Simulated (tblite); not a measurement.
**Geometry relaxation of C$_{5}$H$_{12}$O$_{2}$Si**

The run: geometry relaxation of C$_{5}$H$_{12}$O$_{2}$Si. Method and program: GFN2-xTB geometry optimisation, gas phase (tblite 0.8.0).

It belongs to a series of runs on one base structure; here: H on Si replaced by C2H5.

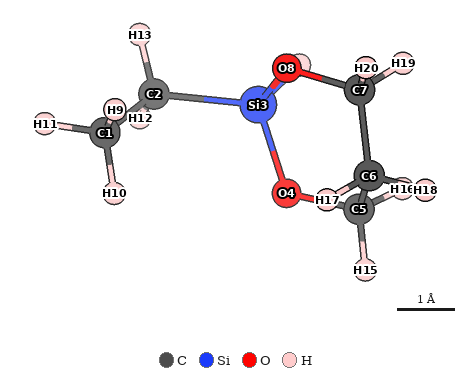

Fig. 1: The starting structure (ball-and-stick view, seen at a tilt; atoms are numbered from 1 in the order of the input). Bond lengths as drawn: C–C 1.52 to 1.53 Å, C–H 1.08 to 1.11 Å, C–O 1.42 to 1.43 Å, C–Si 1.88 Å, H–Si 1.49 Å and O–Si 1.65 to 1.67 Å.

### Input
```
{"job": {"kind": "relax", "xc": "GFN2-xTB", "basis": "xTB"}, "charge": 0, "multiplicity": 1}
C     -2.717300    -0.145400     0.825200
C     -2.309700    -0.014900    -0.642400
Si    -0.454500     0.051000    -0.934300
O      0.341200    -1.288900    -0.389900
C      1.755100    -1.199200    -0.225500
C      2.170100     0.008500     0.606000
C      1.688000     1.308000    -0.045300
O      0.275200     1.352200    -0.175000
H     -2.370700     0.707700     1.418100
H     -2.331200    -1.056600     1.286300
H     -3.820600    -0.180200     0.899800
H     -2.720200    -0.872800    -1.186700
H     -2.769900     0.882800    -1.044500
H     -0.191900     0.172200    -2.392000
H      2.093000    -2.106600     0.262000
H      2.228400    -1.172300    -1.210500
H      1.725900    -0.076200     1.608300
H      3.262400     0.024900     0.723000
H      2.158000     1.460600    -1.015700
H      1.983700     2.155900     0.592600
```

The first line tells a small driver script what to run in tblite; the rest is the geometry in Å.

Run on 1 CPU thread, shared host.

Launched with:
```bash
OMP_NUM_THREADS=1 python <driver script> task.json out
```

### What the program printed
```
step      E/eV     max force
  0    -728.70108    0.951
  1    -728.74246    0.391
  2    -728.75755    0.228
  3    -728.76470    0.183
  4    -728.77137    0.178
  5    -728.77452    0.148
  6    -728.77771    0.131
  7    -728.78010    0.118
  8    -728.78184    0.089
  9    -728.78301    0.106
 10    -728.78407    0.093
 11    -728.78496    0.065
 12    -728.78566    0.060
 13    -728.78631    0.062
 14    -728.78713    0.076
 15    -728.78811    0.073
 16    -728.78902    0.077
 17    -728.78981    0.073
 18    -728.79079    0.094
 19    -728.79240    0.149
 20    -728.79483    0.170
 21    -728.79774    0.146
 22    -728.80046    0.122
 23    -728.80277    0.093
 24    -728.80546    0.144
 25    -728.80895    0.158
 26    -728.81210    0.125
 27    -728.81452    0.115
 28    -728.81633    0.101
 29    -728.81785    0.105
 30    -728.81930    0.078
 31    -728.82033    0.079
 32    -728.82109    0.078
 33    -728.82187    0.069
 34    -728.82272    0.063
 35    -728.82345    0.074
 36    -728.82389    0.041
 37    -728.82415    0.035
 38    -728.82429    0.030
 39    -728.82436    0.018
 40    -728.82439    0.014
 41    -728.82441    0.011
 42    -728.82444    0.012
 43    -728.82446    0.011
 44    -728.82448    0.009
```

### Trajectory as extended XYZ (Å, eV, eV/Å), 5 of the 45 frames kept, from step=0 to step=44
```
20
Properties=species:S:1:pos:R:3:forces:R:3 step=0 energy=-728.70108
C    -2.7173   -0.1454    0.8252   -0.5270   0.0750   0.2550
C    -2.3097   -0.0149   -0.6424   -0.0760  -0.3250   0.5000
Si   -0.4545    0.0510   -0.9343    0.8610   0.3850   0.1250
O     0.3412   -1.2889   -0.3899    0.3770   0.3450  -0.0710
C     1.7551   -1.1992   -0.2255   -0.4740   0.0690  -0.0410
C     2.1701    0.0085    0.6060   -0.0360   0.1000   0.0390
C     1.6880    1.3080   -0.0453   -0.2870   0.1750   0.5950
O     0.2752    1.3522   -0.1750    0.1030  -0.6840  -0.4550
H    -2.3707    0.7077    1.4181   -0.0290  -0.1720  -0.2200
H    -2.3312   -1.0566    1.2863    0.0390   0.1150  -0.1940
H    -3.8206   -0.1802    0.8998    0.4610   0.0290   0.0160
H    -2.7202   -0.8728   -1.1867    0.1390   0.2640   0.0210
H    -2.7699    0.8828   -1.0445    0.0590  -0.0220  -0.1150
H    -0.1919    0.1722   -2.3920   -0.0050   0.0000   0.1920
H     2.0930   -2.1066    0.2620   -0.1110  -0.3410   0.1970
H     2.2284   -1.1723   -1.2105   -0.0350   0.1720  -0.1210
H     1.7259   -0.0762    1.6083    0.0010   0.0350  -0.2820
H     3.2624    0.0249    0.7230   -0.2590   0.0190  -0.1290
H     2.1580    1.4606   -1.0157   -0.0060  -0.1600  -0.2390
H     1.9837    2.1559    0.5926   -0.1940  -0.0800  -0.0740
20
Properties=species:S:1:pos:R:3:forces:R:3 step=11 energy=-728.78496
C    -2.7169   -0.1446    0.8438    0.0330  -0.0010  -0.0180
C    -2.2785   -0.0194   -0.6093    0.0360   0.0090  -0.0120
Si   -0.4252    0.0590   -0.9421   -0.0400  -0.0160  -0.0390
O     0.3468   -1.2797   -0.4091    0.0020  -0.0010  -0.0210
C     1.7365   -1.2003   -0.2273    0.0320  -0.0090   0.0040
C     2.1468    0.0104    0.6067   -0.0260  -0.0270   0.0060
C     1.6688    1.3086   -0.0370    0.0320  -0.0100   0.0060
O     0.2763    1.3399   -0.2095    0.0010   0.0230  -0.0160
H    -2.3663    0.7053    1.4224    0.0410   0.0130   0.0140
H    -2.3200   -1.0553    1.2831    0.0420  -0.0130   0.0180
H    -3.8027   -0.1788    0.9141   -0.0270   0.0000  -0.0090
H    -2.6663   -0.8628   -1.1798   -0.0220   0.0540   0.0290
H    -2.7159    0.8786   -1.0447   -0.0180  -0.0590   0.0200
H    -0.1821    0.1769   -2.3898    0.0140   0.0020  -0.0440
H     2.0458   -2.1268    0.2662    0.0050   0.0030   0.0090
H     2.2266   -1.1468   -1.2081   -0.0180  -0.0070   0.0000
H     1.6993   -0.0781    1.5973   -0.0250   0.0050   0.0080
H     3.2338    0.0322    0.7021   -0.0500  -0.0020   0.0260
H     2.1577    1.4288   -1.0126   -0.0240   0.0130   0.0040
H     1.9303    2.1635    0.5928    0.0110   0.0240   0.0140
20
Properties=species:S:1:pos:R:3:forces:R:3 step=22 energy=-728.80046
C    -2.6252   -0.1436    0.8655   -0.0460  -0.0010  -0.0110
C    -2.2574   -0.0189   -0.6088   -0.0120   0.0080   0.0010
Si   -0.4218    0.0633   -1.0279   -0.0280  -0.0070   0.0460
O     0.3398   -1.2776   -0.4877    0.0020  -0.0260   0.0200
C     1.7170   -1.1994   -0.2316    0.0090  -0.0240  -0.0240
C     2.0803    0.0082    0.6264   -0.0560  -0.0510   0.0130
C     1.6470    1.3090   -0.0411    0.0260  -0.0200   0.0030
O     0.2658    1.3455   -0.2840    0.0070   0.0420   0.0120
H    -2.2689    0.7102    1.4361    0.0800  -0.0090  -0.0370
H    -2.2185   -1.0539    1.2982    0.0680   0.0150  -0.0270
H    -3.7082   -0.1797    0.9565   -0.0780  -0.0180   0.0920
H    -2.6855   -0.8636   -1.1468    0.0250   0.0490  -0.0310
H    -2.7306    0.8772   -1.0074    0.0230  -0.0360  -0.0550
H    -0.1559    0.1803   -2.4719   -0.0630   0.0030  -0.0030
H     1.9977   -2.1252    0.2809    0.0160   0.0030  -0.0330
H     2.2502   -1.1441   -1.1883    0.0550  -0.0230   0.0010
H     1.5511   -0.0810    1.5759    0.0370   0.0100   0.0520
H     3.1586    0.0202    0.8013   -0.1090   0.0160   0.0170
H     2.1777    1.4256   -0.9937    0.0440   0.0390   0.0060
H     1.8817    2.1582    0.6079    0.0020   0.0300  -0.0420
20
Properties=species:S:1:pos:R:3:forces:R:3 step=33 energy=-728.82187
C    -2.4898   -0.1406    0.8847   -0.0110  -0.0030   0.0390
C    -2.2495   -0.0161   -0.6178   -0.0090  -0.0080   0.0400
Si   -0.4331    0.0675   -1.1217    0.0630   0.0270   0.0050
O     0.3421   -1.2789   -0.6114   -0.0290  -0.0090   0.0370
C     1.6905   -1.2018   -0.2341   -0.0200   0.0190  -0.0110
C     1.9580   -0.0012    0.6674   -0.0010   0.0310  -0.0070
C     1.6183    1.3064   -0.0424   -0.0180  -0.0060  -0.0090
O     0.2650    1.3637   -0.4080    0.0010  -0.0170   0.0370
H    -2.0751    0.7180    1.4095    0.0190  -0.0240  -0.0300
H    -2.0226   -1.0439    1.2726    0.0160   0.0260  -0.0270
H    -3.5555   -0.1899    1.1102    0.0180   0.0060  -0.0560
H    -2.7065   -0.8587   -1.1317   -0.0100  -0.0270   0.0030
H    -2.7473    0.8751   -0.9933   -0.0100   0.0230   0.0030
H    -0.2141    0.1850   -2.5691   -0.0530   0.0000  -0.0420
H     1.9318   -2.1351    0.2858   -0.0150   0.0210   0.0100
H     2.3111   -1.1375   -1.1360    0.0330   0.0260  -0.0140
H     1.3215   -0.0859    1.5492    0.0080  -0.0060   0.0270
H     3.0035    0.0066    0.9724    0.0170  -0.0040   0.0110
H     2.2369    1.4149   -0.9423    0.0210  -0.0210   0.0050
H     1.8096    2.1628    0.6153   -0.0200  -0.0540  -0.0200
20
Properties=species:S:1:pos:R:3:forces:R:3 step=44 energy=-728.82448
C    -2.4637   -0.1400    0.8850    0.0010   0.0000  -0.0020
C    -2.2469   -0.0160   -0.6197    0.0040  -0.0010  -0.0010
Si   -0.4348    0.0701   -1.1393    0.0040   0.0010  -0.0040
O     0.3403   -1.2751   -0.6255   -0.0030  -0.0010   0.0010
C     1.6840   -1.1975   -0.2319   -0.0030   0.0020   0.0020
C     1.9408   -0.0019    0.6790    0.0000   0.0020  -0.0010
C     1.6132    1.3020   -0.0405   -0.0020   0.0010  -0.0010
O     0.2659    1.3627   -0.4238   -0.0040   0.0030   0.0010
H    -2.0379    0.7183    1.3998   -0.0050   0.0000   0.0000
H    -1.9866   -1.0415    1.2626   -0.0040  -0.0010  -0.0010
H    -3.5263   -0.1895    1.1188    0.0040   0.0020   0.0070
H    -2.7090   -0.8619   -1.1250   -0.0030   0.0040   0.0000
H    -2.7511    0.8755   -0.9879   -0.0050  -0.0080   0.0000
H    -0.2500    0.1857   -2.5923    0.0010   0.0000  -0.0030
H     1.9182   -2.1325    0.2876   -0.0020   0.0010  -0.0020
H     2.3186   -1.1246   -1.1246    0.0030   0.0010   0.0050
H     1.2944   -0.0872    1.5542    0.0050   0.0000  -0.0010
H     2.9827    0.0035    0.9982    0.0010  -0.0010  -0.0030
H     2.2469    1.4015   -0.9313    0.0070  -0.0020   0.0040
H     1.7964    2.1590    0.6158    0.0000  -0.0020   0.0000
```

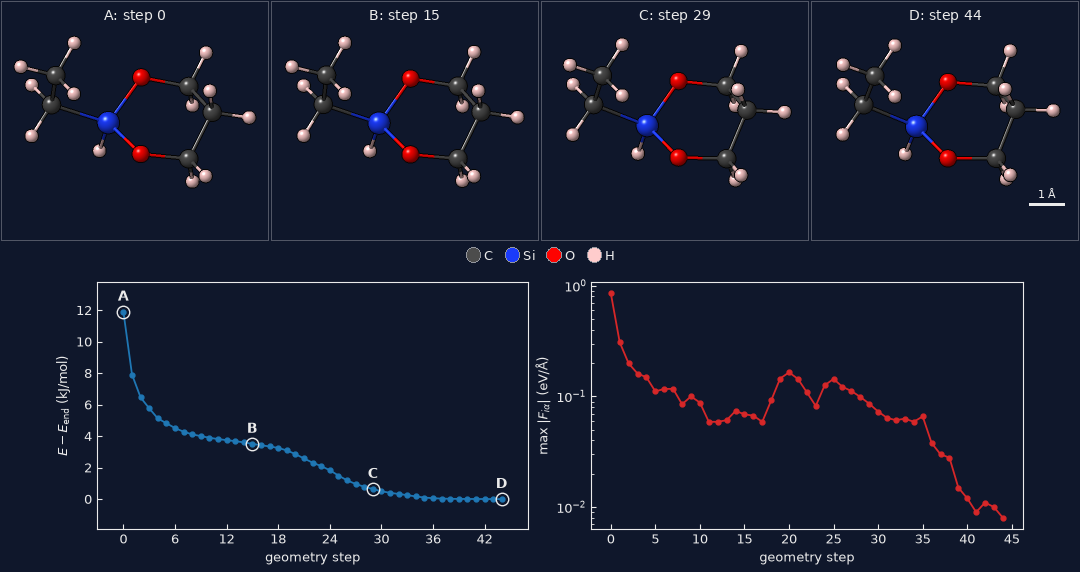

Fig. 2: Frames of the relaxation (ball-and-stick view, seen at a tilt) above the curves, on which the letters mark them (steps are counted from 0).

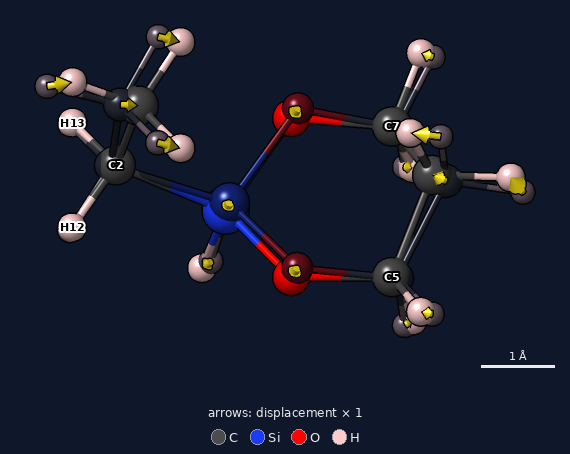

Fig. 3: Start (faint) and end (solid) with the displacements as yellow arrows, at true length (ball-and-stick view, seen at a tilt). The two geometries are laid on each other by the best rigid fit. The energy falls by 11.9 kJ/mol in 44 geometry steps. The largest force component goes from 0.86 to 0.008 eV/Å. The atom that moves furthest after the best rigid fit is H17 (0.43 Å). Largest moves by element: H 0.43 Å, C 0.26 Å, O 0.25 Å, Si 0.21 Å. Distances before and after: Si3–O8 1.674 → 1.635 Å, O4–C5 1.426 → 1.402 Å, C7–O8 1.419 → 1.402 Å, C1–H11 1.106 → 1.089 Å. Among the angles that change: C2–Si3–H14 109.2° → 113.4°, C2–Si3–O4 113.3° → 109.3°, Si3–O8–C7 116.8° → 119.8°. (Atoms are counted from 1 in the order of the input.)

### Results in brief

```tsv
quantity	value
outcome	converged
total energy	−728.8245 eV
wall time	0.57 s
peak memory	0.18 GiB
```

Hardware used: one thread of AMD EPYC 7R43. The machine was shared with other jobs.
